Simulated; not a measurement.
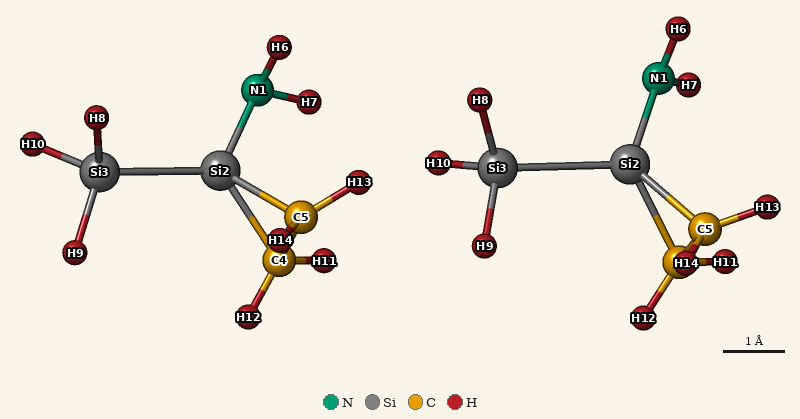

Two geometries of C₂H₉NSi₂ (coarse preliminary run), drawn at one scale. One is the start of a relaxation, the other its converged end. Style: ball-and-stick. Shown at a tilt.

These are results of RKS PBE-D4/def2-SVP, not measurements. Settings: force threshold 0.03 eV/Å; at most 200 steps.

Which of the two is the end point?

Answer. The right one is the relaxed one. The start comes from a force field. H7 moves most after the best rigid fit: 0.52 Å. Largest moves by element: H 0.52 Å, Si 0.33 Å, C 0.24 Å, N 0.21 Å. Among the contacts that change: N1–Si2 1.621 → 1.743 Å, C4–C5 1.436 → 1.544 Å, Si2–Si3 2.231 → 2.326 Å, Si2–C4 1.789 → 1.880 Å. Bond angles that change, for instance: N1–Si2–C5 107.8° → 122.2°, H6–N1–H7 100.7° → 111.0°, Si2–N1–H7 112.2° → 118.8°. Among other motions, torsion angles change about Si2–Si3 by about 25°. The energy falls by 1.081 eV in 10 accepted moves (11 points after the start). Largest force component: 4.7 eV/Å at the start, 0.016 eV/Å at the end. The line search rejected the trial step at point 7 of the run, counted from 0. The run took 20 s on 4 threads of Arm Neoverse V1 (shared host).
